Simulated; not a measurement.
**C2H4GaN (SMILES N=C=[CH][GaH2]) at PBE0/def2-SVP**

What is the vertical singlet–triplet gap of C2H4GaN at PBE0/def2-SVP? 

The calculation is run with an electronic-structure code.

48 further runs of the same task are left out: 48 set aside as unsound or not needed. Runs told in other sessions of the task aren't counted.

**1. The structure to begin with**

The species is C2H4GaN (8 atoms), meant as a singlet with charge 0. SMILES: `N=C=[CH][GaH2]`. The coordinates come from a PBE0-D4/def2-TZVP relaxation.

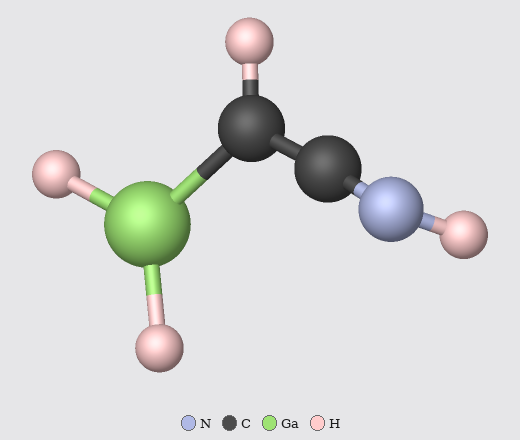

Viewed from a chosen angle; nitrogen light blue, carbon dark grey, gallium green, hydrogen pink.

**2. The energy at PBE0/def2-SVP**

run.yaml

```yaml
crystal:
  periodic: [false, false, false]
  atoms:
    - symbol: "N"
      position_ang: [0.336900, 2.061700, -0.854600]
    - symbol: C
      position_ang: [0.365600, 1.114900, -0.096000]
    - symbol: C
      position_ang: [0.472300, 0.025700, 0.622800]
    - symbol: Ga
      position_ang: [-0.381300, -1.593600, 0.007200]
    - symbol: H
      position_ang: [-0.411400, 2.740600, -0.770200]
    - symbol: H
      position_ang: [1.040500, 0.073900, 1.545200]
    - symbol: H
      position_ang: [-0.231900, -2.886400, 0.876300]
    - symbol: H
      position_ang: [-1.190600, -1.536800, -1.330700]
basis:
  gaussian:
    orbitals: def2-SVP
hamiltonian:
  xc: pbe0
accuracy: high
output:
  orbitals: {seedname: orbitals}
```

The run is started by

```sh
$ dft run run.yaml --threads 1 --pin off --max-ram 3480MiB --events-out events.jsonl --progress --plain --runs-dir runs
```

The log of the run:

```text
Warning: RAYON_NUM_THREADS=1 ignored (pool sized by the plan → 1); use --threads N
Functional definition: PBE0
  name "PBE0"
  parameter a = 0.25
  parameter kappa = 0.804
  parameter beta = 0.06672455060314922
  exchange = (1 - a)*pbe_x(kappa = kappa, mu = beta*pi^2/3) + a*exact_x
  correlation = pbe_c(beta = beta)
2065 factors; integrals over basis functions are off by at most 9.3e-9 eV
mean field evaluation 1: about -55979.1609 eV, gradient 5.0e1 eV
mean field evaluation 2: about -55973.5296 eV, gradient 6.7e1 eV
mean field evaluation 4: about -55984.6226 eV, gradient 7.5e0 eV
mean field evaluation 8: about -55984.9166 eV, gradient 9.6e-1 eV
mean field evaluation 16: about -55984.9184 eV, gradient 1.1e-4 eV
mean field -55984.91841920 eV, -2057.4078039650 hartree, gradient 1.9e-8 eV, S^2 0.000000; 0 other end points of the search recorded, 0 dependent functions left out
reference -55984.91842196 eV, -2057.4078040662 hartree; 27, 27 occupied and 67, 67 virtual orbitals, 2065 factors
Total energy: -55984.91842196 eV, -2057.4078040662 hartree
```

It took 9.3 s on 1 thread of Arm Neoverse V1, shared host; peak memory 0.33 GiB.

**3. The triplet, same level**

job.yaml

```yaml
basis:
  gaussian:
    orbitals: def2-SVP
crystal:
  periodic: [false, false, false]
  atoms:
    - {symbol: "N", position_ang: [0.336900, 2.061700, -0.854600]}
    - {symbol: C, position_ang: [0.365600, 1.114900, -0.096000]}
    - {symbol: C, position_ang: [0.472300, 0.025700, 0.622800]}
    - {symbol: Ga, position_ang: [-0.381300, -1.593600, 0.007200]}
    - {symbol: H, position_ang: [-0.411400, 2.740600, -0.770200]}
    - {symbol: H, position_ang: [1.040500, 0.073900, 1.545200]}
    - {symbol: H, position_ang: [-0.231900, -2.886400, 0.876300]}
    - {symbol: H, position_ang: [-1.190600, -1.536800, -1.330700]}
total_charge: 0
magnetization:
  spin_polarized: true
  initial_magnetization: 2
hamiltonian:
  xc: {name: PBE0}
accuracy: high
output:
  orbitals: {seedname: orbitals}
```

The run is started by

```sh
$ dft run job.yaml --threads 1 --pin off --max-ram 3480MiB --events-out events.jsonl --progress --plain --runs-dir runs
```

The log of the run:

```text
Warning: RAYON_NUM_THREADS=1 ignored (pool sized by the plan → 1); use --threads N
Functional definition: PBE0
  name "PBE0"
  parameter a = 0.25
  parameter kappa = 0.804
  parameter beta = 0.06672455060314922
  exchange = (1 - a)*pbe_x(kappa = kappa, mu = beta*pi^2/3) + a*exact_x
  correlation = pbe_c(beta = beta)
2065 factors; integrals over basis functions are off by at most 9.3e-9 eV
mean field evaluation 1: about -55964.6413 eV, gradient 4.7e1 eV
mean field evaluation 2: about -55809.3950 eV, gradient 1.3e2 eV
mean field evaluation 4: about -55971.3701 eV, gradient 4.0e1 eV
mean field evaluation 8: about -55980.8189 eV, gradient 8.7e-1 eV
mean field evaluation 16: about -55981.0047 eV, gradient 3.5e-2 eV
mean field evaluation 32: about -55981.0049 eV, gradient 2.8e-5 eV
mean field -55981.00489908 eV, -2057.2639847534 hartree, gradient 4.2e-8 eV, S^2 2.006910; 4 other end points of the search recorded, 0 dependent functions left out
reference -55981.00490203 eV, -2057.2639848616 hartree; 28, 26 occupied and 66, 68 virtual orbitals, 2065 factors
Total energy: -55981.00490203 eV, -2057.2639848616 hartree
```

Wall time 26 s (1 thread of Arm Neoverse V1, shared host); peak memory 0.48 GiB.

**4. What came out**

Level: PBE0/def2-SVP.

```
                                        quantity           value
                           singlet: total energy  -2057.40780 Eh
                            singlet: HOMO energy        -7.01 eV
                            singlet: LUMO energy        -1.43 eV
                          singlet: HOMO–LUMO gap         5.59 eV
                           triplet: total energy  -2057.26398 Eh
     triplet: HOMO energy (highest over α and β)        -3.39 eV
                                   triplet: ⟨S²⟩           2.007
vertical energy of the triplet above the singlet        3.914 eV
```

What this shows: At this shape the triplet lies 3.91 eV (90 kcal/mol) above the singlet.
